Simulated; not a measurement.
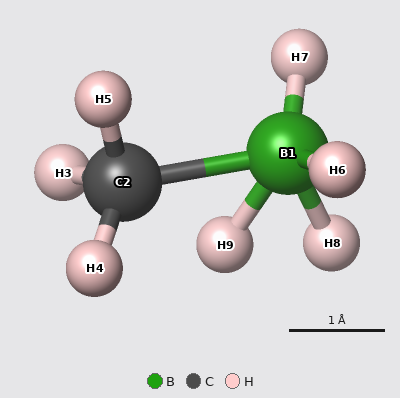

The input geometry (ball-and-stick view, seen at a tilt; atoms are numbered from 1 in the order of the input). Bond lengths as drawn: B–C 1.78 Å, B–H 1.21 to 1.29 Å and C–H 1.10 to 1.11 Å.

**CH7B: molecular dynamics (part 1 of 3)**

- system: CH7B
- method: RKS PBE-D4/def2-SVP

It belongs to a series of runs on one base structure; here: dynamics from the highest image of the converged band. Figures and captions count atoms from 1; the log counts them from 0 in places.

Input:
```yaml
crystal:
  periodic: [false, false, false]
  atoms:
    - { symbol: B, position_ang: [-0.040993, -0.382766, 0.180587] }
    - { symbol: C, position_ang: [0.000496, 0.043114, 1.905247] }
    - { symbol: H, position_ang: [-0.945294, -0.063109, 2.471832] }
    - { symbol: H, position_ang: [0.840797, -0.357736, 2.505523] }
    - { symbol: H, position_ang: [0.182272, 1.122707, 1.756585] }
    - { symbol: H, position_ang: [1.07709, -0.221174, -0.260903] }
    - { symbol: H, position_ang: [-1.040737, 0.116534, -0.291102] }
    - { symbol: H, position_ang: [-0.243066, -1.653844, 0.120732] }
    - { symbol: H, position_ang: [-0.180866, -1.175724, 1.164398] }
basis:
  gaussian: { orbitals: def2-SVP }
hamiltonian:
  xc: pbe
  dispersion: d4
md:
  timestep: 0.5
  n_steps: 200
  ensemble: nve
  temperature: 100.0
  initial_velocities: maxwell_boltzmann
  seed: 3145
```

Run on 1 thread of Arm Neoverse V2, 24 GiB of memory available, shared host.

Run as:
```bash
dft run input.yaml --threads 1 --pin off --max-ram 2048MiB --backend cpu --events-out ev --progress --plain --runs-dir out
```

Log:
```
Engine: dft, aarch64-unknown-linux-gnu
Functional definition: PBE
  parameter kappa = 0.804
  parameter beta = 0.06672455060314922
  exchange = pbe_x(kappa = kappa, mu = beta*pi^2/3)
  correlation = pbe_c(beta = beta)
718 factors; their error is unknown
mean field evaluation 1: about -1814.7758 eV, gradient 4.7e1 eV
mean field evaluation 2: about -1807.2154 eV, gradient 6.8e1 eV
mean field evaluation 4: about -1821.1153 eV, gradient 2.9e0 eV
mean field evaluation 8: about -1821.1203 eV, gradient 3.4e-2 eV
mean field -1821.12025392 eV, -66.9249349319 hartree, gradient 3.9e-5 eV, S^2 0.000000; 0 other end points of the search recorded, 0 dependent functions left out
the calculation of the forces begins
reference -1821.12028481 eV, -66.9249360670 hartree; 9, 9 occupied and 54, 54 virtual orbitals, 718 factors
md step     0: t =     0.00 fs  T =   100.0 K  F+E_penalty+E_count = -1821.21081491 eV  E_kin = 0.090482 eV  conserved = -1821.12033291 eV  (23 SCF iters)
these checks for a lower state are left out or cut short: starts, cluster_reference, orbital_swaps, neighbouring_geometries, increment
718 factors; their error is unknown
mean field evaluation 16: about -1821.1399 eV, gradient 6.7e-4 eV
mean field -1821.11859001 eV, -66.9248737844 hartree, gradient 1.2e-5 eV, S^2 0.000000; 0 other end points of the search recorded, 0 dependent functions left out
the calculation of the forces begins
reference -1821.11862089 eV, -66.9248749190 hartree; 9, 9 occupied and 54, 54 virtual orbitals, 718 factors
md step     1: t =     0.50 fs  T =    98.2 K  F+E_penalty+E_count = -1821.20912796 eV  E_kin = 0.088816 eV  conserved = -1821.12031229 eV  (27 SCF iters)
[... from here on the SCF iterations and repeated set-up lines of each step are left out, up to the last step ...]
md step     2: t =     1.00 fs  T =    93.0 K  F+E_penalty+E_count = -1821.20436598 eV  E_kin = 0.084113 eV  conserved = -1821.12025324 eV  (28 SCF iters)
md step     3: t =     1.50 fs  T =    85.4 K  F+E_penalty+E_count = -1821.19746231 eV  E_kin = 0.077293 eV  conserved = -1821.12016893 eV  (28 SCF iters)
md step     4: t =     2.00 fs  T =    77.0 K  F+E_penalty+E_count = -1821.18974579 eV  E_kin = 0.069667 eV  conserved = -1821.12007908 eV  (29 SCF iters)
md step     5: t =     2.50 fs  T =    69.2 K  F+E_penalty+E_count = -1821.18263094 eV  E_kin = 0.062626 eV  conserved = -1821.12000496 eV  (28 SCF iters)
md step     6: t =     3.00 fs  T =    63.4 K  F+E_penalty+E_count = -1821.17728442 eV  E_kin = 0.057321 eV  conserved = -1821.11996370 eV  (28 SCF iters)
md step     7: t =     3.50 fs  T =    60.1 K  F+E_penalty+E_count = -1821.17435720 eV  E_kin = 0.054394 eV  conserved = -1821.11996349 eV  (28 SCF iters)
md step     8: t =     4.00 fs  T =    59.5 K  F+E_penalty+E_count = -1821.17385633 eV  E_kin = 0.053855 eV  conserved = -1821.12000146 eV  (28 SCF iters)
md step     9: t =     4.50 fs  T =    60.9 K  F+E_penalty+E_count = -1821.17518880 eV  E_kin = 0.055124 eV  conserved = -1821.12006500 eV  (28 SCF iters)
md step    10: t =     5.00 fs  T =    63.2 K  F+E_penalty+E_count = -1821.17735703 eV  E_kin = 0.057221 eV  conserved = -1821.12013595 eV  (28 SCF iters)
md step    11: t =     5.50 fs  T =    65.3 K  F+E_penalty+E_count = -1821.17924305 eV  E_kin = 0.059047 eV  conserved = -1821.12019576 eV  (28 SCF iters)
md step    12: t =     6.00 fs  T =    65.9 K  F+E_penalty+E_count = -1821.17989980 eV  E_kin = 0.059670 eV  conserved = -1821.12023016 eV  (28 SCF iters)
md step    13: t =     6.50 fs  T =    64.7 K  F+E_penalty+E_count = -1821.17877752 eV  E_kin = 0.058546 eV  conserved = -1821.12023198 eV  (29 SCF iters)
md step    14: t =     7.00 fs  T =    61.5 K  F+E_penalty+E_count = -1821.17583895 eV  E_kin = 0.055637 eV  conserved = -1821.12020205 eV  (29 SCF iters)
md step    15: t =     7.50 fs  T =    56.8 K  F+E_penalty+E_count = -1821.17154848 eV  E_kin = 0.051400 eV  conserved = -1821.12014833 eV  (28 SCF iters)
md step    16: t =     8.00 fs  T =    51.6 K  F+E_penalty+E_count = -1821.16674728 eV  E_kin = 0.046663 eV  conserved = -1821.12008389 eV  (24 SCF iters)
md step    17: t =     8.50 fs  T =    46.9 K  F+E_penalty+E_count = -1821.16244743 eV  E_kin = 0.042424 eV  conserved = -1821.12002390 eV  (29 SCF iters)
md step    18: t =     9.00 fs  T =    43.8 K  F+E_penalty+E_count = -1821.15959244 eV  E_kin = 0.039610 eV  conserved = -1821.11998214 eV  (29 SCF iters)
md step    19: t =     9.50 fs  T =    43.0 K  F+E_penalty+E_count = -1821.15883902 eV  E_kin = 0.038871 eV  conserved = -1821.11996808 eV  (21 SCF iters)
md step    20: t =    10.00 fs  T =    44.7 K  F+E_penalty+E_count = -1821.16040975 eV  E_kin = 0.040425 eV  conserved = -1821.11998425 eV  (28 SCF iters)
md step    21: t =    10.50 fs  T =    48.7 K  F+E_penalty+E_count = -1821.16405165 eV  E_kin = 0.044025 eV  conserved = -1821.12002626 eV  (28 SCF iters)
md step    22: t =    11.00 fs  T =    54.2 K  F+E_penalty+E_count = -1821.16910475 eV  E_kin = 0.049021 eV  conserved = -1821.12008404 eV  (28 SCF iters)
md step    23: t =    11.50 fs  T =    60.2 K  F+E_penalty+E_count = -1821.17465826 eV  E_kin = 0.054513 eV  conserved = -1821.12014504 eV  (28 SCF iters)
md step    24: t =    12.00 fs  T =    65.8 K  F+E_penalty+E_count = -1821.17974874 eV  E_kin = 0.059552 eV  conserved = -1821.12019710 eV  (28 SCF iters)
md step    25: t =    12.50 fs  T =    70.0 K  F+E_penalty+E_count = -1821.18355320 eV  E_kin = 0.063322 eV  conserved = -1821.12023087 eV  (29 SCF iters)
md step    26: t =    13.00 fs  T =    72.2 K  F+E_penalty+E_count = -1821.18553888 eV  E_kin = 0.065298 eV  conserved = -1821.12024103 eV  (29 SCF iters)
md step    27: t =    13.50 fs  T =    72.2 K  F+E_penalty+E_count = -1821.18554848 eV  E_kin = 0.065322 eV  conserved = -1821.12022674 eV  (29 SCF iters)
md step    28: t =    14.00 fs  T =    70.3 K  F+E_penalty+E_count = -1821.18381380 eV  E_kin = 0.063622 eV  conserved = -1821.12019148 eV  (28 SCF iters)
md step    29: t =    14.50 fs  T =    67.1 K  F+E_penalty+E_count = -1821.18089944 eV  E_kin = 0.060757 eV  conserved = -1821.12014263 eV  (29 SCF iters)
md step    30: t =    15.00 fs  T =    63.5 K  F+E_penalty+E_count = -1821.17758376 eV  E_kin = 0.057493 eV  conserved = -1821.12009057 eV  (28 SCF iters)
md step    31: t =    15.50 fs  T =    60.4 K  F+E_penalty+E_count = -1821.17469399 eV  E_kin = 0.054647 eV  conserved = -1821.12004683 eV  (29 SCF iters)
md step    32: t =    16.00 fs  T =    58.5 K  F+E_penalty+E_count = -1821.17292483 eV  E_kin = 0.052903 eV  conserved = -1821.12002145 eV  (29 SCF iters)
md step    33: t =    16.50 fs  T =    58.2 K  F+E_penalty+E_count = -1821.17268169 eV  E_kin = 0.052661 eV  conserved = -1821.12002024 eV  (28 SCF iters)
md step    34: t =    17.00 fs  T =    59.6 K  F+E_penalty+E_count = -1821.17399053 eV  E_kin = 0.053948 eV  conserved = -1821.12004301 eV  (23 SCF iters)
md step    35: t =    17.50 fs  T =    62.4 K  F+E_penalty+E_count = -1821.17650130 eV  E_kin = 0.056418 eV  conserved = -1821.12008351 eV  (28 SCF iters)
md step    36: t =    18.00 fs  T =    65.7 K  F+E_penalty+E_count = -1821.17958567 eV  E_kin = 0.059455 eV  conserved = -1821.12013113 eV  (27 SCF iters)
md step    37: t =    18.50 fs  T =    68.9 K  F+E_penalty+E_count = -1821.18250276 eV  E_kin = 0.062329 eV  conserved = -1821.12017368 eV  (28 SCF iters)
md step    38: t =    19.00 fs  T =    71.2 K  F+E_penalty+E_count = -1821.18458962 eV  E_kin = 0.064389 eV  conserved = -1821.12020046 eV  (28 SCF iters)
md step    39: t =    19.50 fs  T =    72.1 K  F+E_penalty+E_count = -1821.18542912 eV  E_kin = 0.065224 eV  conserved = -1821.12020470 eV  (27 SCF iters)
md step    40: t =    20.00 fs  T =    71.6 K  F+E_penalty+E_count = -1821.18495606 eV  E_kin = 0.064771 eV  conserved = -1821.12018514 eV  (27 SCF iters)
md step    41: t =    20.50 fs  T =    70.0 K  F+E_penalty+E_count = -1821.18347685 eV  E_kin = 0.063330 eV  conserved = -1821.12014636 eV  (28 SCF iters)
md step    42: t =    21.00 fs  T =    68.0 K  F+E_penalty+E_count = -1821.18159794 eV  E_kin = 0.061500 eV  conserved = -1821.12009766 eV  (27 SCF iters)
md step    43: t =    21.50 fs  T =    66.3 K  F+E_penalty+E_count = -1821.18008002 eV  E_kin = 0.060029 eV  conserved = -1821.12005074 eV  (28 SCF iters)
md step    44: t =    22.00 fs  T =    65.9 K  F+E_penalty+E_count = -1821.17965558 eV  E_kin = 0.059639 eV  conserved = -1821.12001639 eV  (28 SCF iters)
md step    45: t =    22.50 fs  T =    67.3 K  F+E_penalty+E_count = -1821.18085940 eV  E_kin = 0.060858 eV  conserved = -1821.12000179 eV  (27 SCF iters)
md step    46: t =    23.00 fs  T =    70.6 K  F+E_penalty+E_count = -1821.18391680 eV  E_kin = 0.063908 eV  conserved = -1821.12000869 eV  (27 SCF iters)
md step    47: t =    23.50 fs  T =    75.9 K  F+E_penalty+E_count = -1821.18871691 eV  E_kin = 0.068684 eV  conserved = -1821.12003328 eV  (27 SCF iters)
md step    48: t =    24.00 fs  T =    82.7 K  F+E_penalty+E_count = -1821.19487113 eV  E_kin = 0.074803 eV  conserved = -1821.12006767 eV  (27 SCF iters)
md step    49: t =    24.50 fs  T =    90.3 K  F+E_penalty+E_count = -1821.20183496 eV  E_kin = 0.081732 eV  conserved = -1821.12010257 eV  (27 SCF iters)
md step    50: t =    25.00 fs  T =    98.3 K  F+E_penalty+E_count = -1821.20905790 eV  E_kin = 0.088929 eV  conserved = -1821.12012892 eV  (27 SCF iters)
md step    51: t =    25.50 fs  T =   106.1 K  F+E_penalty+E_count = -1821.21612845 eV  E_kin = 0.095988 eV  conserved = -1821.12014005 eV  (24 SCF iters)
md step    52: t =    26.00 fs  T =   113.6 K  F+E_penalty+E_count = -1821.22288368 eV  E_kin = 0.102751 eV  conserved = -1821.12013261 eV  (27 SCF iters)
md step    53: t =    26.50 fs  T =   120.9 K  F+E_penalty+E_count = -1821.22946198 eV  E_kin = 0.109354 eV  conserved = -1821.12010808 eV  (27 SCF iters)
md step    54: t =    27.00 fs  T =   128.4 K  F+E_penalty+E_count = -1821.23628264 eV  E_kin = 0.116210 eV  conserved = -1821.12007259 eV  (27 SCF iters)
md step    55: t =    27.50 fs  T =   136.9 K  F+E_penalty+E_count = -1821.24395059 eV  E_kin = 0.123914 eV  conserved = -1821.12003612 eV  (27 SCF iters)
md step    56: t =    28.00 fs  T =   147.1 K  F+E_penalty+E_count = -1821.25310075 eV  E_kin = 0.133090 eV  conserved = -1821.12001072 eV  (27 SCF iters)
md step    57: t =    28.50 fs  T =   159.4 K  F+E_penalty+E_count = -1821.26421587 eV  E_kin = 0.144209 eV  conserved = -1821.12000640 eV  (27 SCF iters)
md step    58: t =    29.00 fs  T =   174.0 K  F+E_penalty+E_count = -1821.27747351 eV  E_kin = 0.157446 eV  conserved = -1821.12002757 eV  (27 SCF iters)
md step    59: t =    29.50 fs  T =   190.8 K  F+E_penalty+E_count = -1821.29268083 eV  E_kin = 0.172611 eV  conserved = -1821.12006965 eV  (27 SCF iters)
md step    60: t =    30.00 fs  T =   209.1 K  F+E_penalty+E_count = -1821.30933862 eV  E_kin = 0.189219 eV  conserved = -1821.12012001 eV  (27 SCF iters, 3 dispersion substeps)
md step    61: t =    30.50 fs  T =   228.4 K  F+E_penalty+E_count = -1821.32681744 eV  E_kin = 0.206653 eV  conserved = -1821.12016446 eV  (27 SCF iters, 3 dispersion substeps)
md step    62: t =    31.00 fs  T =   248.0 K  F+E_penalty+E_count = -1821.34456280 eV  E_kin = 0.224369 eV  conserved = -1821.12019395 eV  (26 SCF iters, 3 dispersion substeps)
md step    63: t =    31.50 fs  T =   267.5 K  F+E_penalty+E_count = -1821.36221428 eV  E_kin = 0.242003 eV  conserved = -1821.12021095 eV  (27 SCF iters, 3 dispersion substeps)
md step    64: t =    32.00 fs  T =   286.6 K  F+E_penalty+E_count = -1821.37955761 eV  E_kin = 0.259330 eV  conserved = -1821.12022805 eV  (27 SCF iters, 3 dispersion substeps)
md step    65: t =    32.50 fs  T =   305.1 K  F+E_penalty+E_count = -1821.39633757 eV  E_kin = 0.276079 eV  conserved = -1821.12025829 eV  (27 SCF iters, 3 dispersion substeps)
md step    66: t =    33.00 fs  T =   322.5 K  F+E_penalty+E_count = -1821.41207780 eV  E_kin = 0.291775 eV  conserved = -1821.12030303 eV  (27 SCF iters, 3 dispersion substeps)
md step    67: t =    33.50 fs  T =   337.9 K  F+E_penalty+E_count = -1821.42607712 eV  E_kin = 0.305729 eV  conserved = -1821.12034850 eV  (27 SCF iters, 3 dispersion substeps)
md step    68: t =    34.00 fs  T =   350.6 K  F+E_penalty+E_count = -1821.43762901 eV  E_kin = 0.317255 eV  conserved = -1821.12037439 eV  (27 SCF iters, 3 dispersion substeps)
md step    69: t =    34.50 fs  T =   360.3 K  F+E_penalty+E_count = -1821.44633861 eV  E_kin = 0.325971 eV  conserved = -1821.12036756 eV  (23 SCF iters, 3 dispersion substeps)
md step    70: t =    35.00 fs  T =   366.9 K  F+E_penalty+E_count = -1821.45234972 eV  E_kin = 0.332020 eV  conserved = -1821.12032965 eV  (27 SCF iters, 3 dispersion substeps)
md step    71: t =    35.50 fs  T =   371.5 K  F+E_penalty+E_count = -1821.45639366 eV  E_kin = 0.336117 eV  conserved = -1821.12027675 eV  (27 SCF iters, 3 dispersion substeps)
md step    72: t =    36.00 fs  T =   374.9 K  F+E_penalty+E_count = -1821.45944012 eV  E_kin = 0.339202 eV  conserved = -1821.12023823 eV  (27 SCF iters, 3 dispersion substeps)
md step    73: t =    36.50 fs  T =   377.4 K  F+E_penalty+E_count = -1821.46171905 eV  E_kin = 0.341503 eV  conserved = -1821.12021618 eV  (27 SCF iters, 3 dispersion substeps)
md step    74: t =    37.00 fs  T =   379.2 K  F+E_penalty+E_count = -1821.46331847 eV  E_kin = 0.343096 eV  conserved = -1821.12022231 eV  (27 SCF iters, 3 dispersion substeps)
md step    75: t =    37.50 fs  T =   380.2 K  F+E_penalty+E_count = -1821.46428586 eV  E_kin = 0.344020 eV  conserved = -1821.12026635 eV  (27 SCF iters, 3 dispersion substeps)
md step    76: t =    38.00 fs  T =   379.8 K  F+E_penalty+E_count = -1821.46399266 eV  E_kin = 0.343654 eV  conserved = -1821.12033835 eV  (27 SCF iters, 3 dispersion substeps)
md step    77: t =    38.50 fs  T =   376.8 K  F+E_penalty+E_count = -1821.46131274 eV  E_kin = 0.340897 eV  conserved = -1821.12041576 eV  (27 SCF iters, 3 dispersion substeps)
md step    78: t =    39.00 fs  T =   369.8 K  F+E_penalty+E_count = -1821.45504194 eV  E_kin = 0.334580 eV  conserved = -1821.12046168 eV  (27 SCF iters, 3 dispersion substeps)
md step    79: t =    39.50 fs  T =   358.1 K  F+E_penalty+E_count = -1821.44448472 eV  E_kin = 0.324051 eV  conserved = -1821.12043363 eV  (27 SCF iters, 3 dispersion substeps)
md step    80: t =    40.00 fs  T =   342.4 K  F+E_penalty+E_count = -1821.43009762 eV  E_kin = 0.309790 eV  conserved = -1821.12030783 eV  (27 SCF iters, 3 dispersion substeps)
md step    81: t =    40.50 fs  T =   324.6 K  F+E_penalty+E_count = -1821.41381674 eV  E_kin = 0.293706 eV  conserved = -1821.12011112 eV  (27 SCF iters, 3 dispersion substeps)
md step    82: t =    41.00 fs  T =   308.0 K  F+E_penalty+E_count = -1821.39861342 eV  E_kin = 0.278685 eV  conserved = -1821.11992829 eV  (27 SCF iters, 3 dispersion substeps)
md step    83: t =    41.50 fs  T =   295.5 K  F+E_penalty+E_count = -1821.38721098 eV  E_kin = 0.267353 eV  conserved = -1821.11985778 eV  (27 SCF iters, 3 dispersion substeps)
md step    84: t =    42.00 fs  T =   288.1 K  F+E_penalty+E_count = -1821.38064348 eV  E_kin = 0.260707 eV  conserved = -1821.11993669 eV  (27 SCF iters, 3 dispersion substeps)
md step    85: t =    42.50 fs  T =   284.7 K  F+E_penalty+E_count = -1821.37772791 eV  E_kin = 0.257619 eV  conserved = -1821.12010846 eV  (27 SCF iters, 3 dispersion substeps)
md step    86: t =    43.00 fs  T =   282.5 K  F+E_penalty+E_count = -1821.37590682 eV  E_kin = 0.255639 eV  conserved = -1821.12026826 eV  (27 SCF iters, 3 dispersion substeps)
md step    87: t =    43.50 fs  T =   279.0 K  F+E_penalty+E_count = -1821.37280994 eV  E_kin = 0.252471 eV  conserved = -1821.12033889 eV  (24 SCF iters, 3 dispersion substeps)
md step    88: t =    44.00 fs  T =   273.1 K  F+E_penalty+E_count = -1821.36742765 eV  E_kin = 0.247120 eV  conserved = -1821.12030765 eV  (27 SCF iters, 3 dispersion substeps)
md step    89: t =    44.50 fs  T =   265.4 K  F+E_penalty+E_count = -1821.36030864 eV  E_kin = 0.240097 eV  conserved = -1821.12021175 eV  (27 SCF iters, 3 dispersion substeps)
md step    90: t =    45.00 fs  T =   257.4 K  F+E_penalty+E_count = -1821.35297354 eV  E_kin = 0.232872 eV  conserved = -1821.12010161 eV  (27 SCF iters, 3 dispersion substeps)
md step    91: t =    45.50 fs  T =   251.0 K  F+E_penalty+E_count = -1821.34712321 eV  E_kin = 0.227107 eV  conserved = -1821.12001670 eV  (27 SCF iters, 3 dispersion substeps)
md step    92: t =    46.00 fs  T =   247.6 K  F+E_penalty+E_count = -1821.34405757 eV  E_kin = 0.224076 eV  conserved = -1821.11998135 eV  (27 SCF iters, 3 dispersion substeps)
md step    93: t =    46.50 fs  T =   247.9 K  F+E_penalty+E_count = -1821.34433772 eV  E_kin = 0.224330 eV  conserved = -1821.12000800 eV  (27 SCF iters, 3 dispersion substeps)
md step    94: t =    47.00 fs  T =   251.4 K  F+E_penalty+E_count = -1821.34758661 eV  E_kin = 0.227494 eV  conserved = -1821.12009269 eV  (27 SCF iters, 3 dispersion substeps)
md step    95: t =    47.50 fs  T =   256.7 K  F+E_penalty+E_count = -1821.35250688 eV  E_kin = 0.232303 eV  conserved = -1821.12020376 eV  (27 SCF iters, 3 dispersion substeps)
md step    96: t =    48.00 fs  T =   262.0 K  F+E_penalty+E_count = -1821.35735248 eV  E_kin = 0.237070 eV  conserved = -1821.12028249 eV  (27 SCF iters, 3 dispersion substeps)
md step    97: t =    48.50 fs  T =   265.9 K  F+E_penalty+E_count = -1821.36085665 eV  E_kin = 0.240584 eV  conserved = -1821.12027235 eV  (26 SCF iters, 3 dispersion substeps)
md step    98: t =    49.00 fs  T =   268.5 K  F+E_penalty+E_count = -1821.36310248 eV  E_kin = 0.242933 eV  conserved = -1821.12016914 eV  (26 SCF iters, 3 dispersion substeps)
md step    99: t =    49.50 fs  T =   271.3 K  F+E_penalty+E_count = -1821.36556995 eV  E_kin = 0.245523 eV  conserved = -1821.12004708 eV  (26 SCF iters, 3 dispersion substeps)
md step   100: t =    50.00 fs  T =   276.3 K  F+E_penalty+E_count = -1821.37000655 eV  E_kin = 0.249989 eV  conserved = -1821.12001795 eV  (26 SCF iters, 3 dispersion substeps)
md step   101: t =    50.50 fs  T =   283.6 K  F+E_penalty+E_count = -1821.37678487 eV  E_kin = 0.256650 eV  conserved = -1821.12013446 eV  (26 SCF iters, 3 dispersion substeps)
md step   102: t =    51.00 fs  T =   291.6 K  F+E_penalty+E_count = -1821.38414649 eV  E_kin = 0.263812 eV  conserved = -1821.12033415 eV  (26 SCF iters, 3 dispersion substeps)
md step   103: t =    51.50 fs  T =   296.9 K  F+E_penalty+E_count = -1821.38912013 eV  E_kin = 0.268629 eV  conserved = -1821.12049114 eV  (26 SCF iters, 3 dispersion substeps)
md step   104: t =    52.00 fs  T =   297.2 K  F+E_penalty+E_count = -1821.38938382 eV  E_kin = 0.268868 eV  conserved = -1821.12051626 eV  (25 SCF iters, 3 dispersion substeps)
md step   105: t =    52.50 fs  T =   292.0 K  F+E_penalty+E_count = -1821.38461637 eV  E_kin = 0.264209 eV  conserved = -1821.12040728 eV  (25 SCF iters, 3 dispersion substeps)
md step   106: t =    53.00 fs  T =   283.3 K  F+E_penalty+E_count = -1821.37655228 eV  E_kin = 0.256325 eV  conserved = -1821.12022690 eV  (23 SCF iters, 3 dispersion substeps)
md step   107: t =    53.50 fs  T =   274.1 K  F+E_penalty+E_count = -1821.36801921 eV  E_kin = 0.247966 eV  conserved = -1821.12005325 eV  (25 SCF iters, 3 dispersion substeps)
```

The PBE-D4/def2-SVP dynamics run behind this (9 atoms in its input) took 3.4 min on one thread of Arm Neoverse V2. The machine was shared with other jobs. The program was a development build.
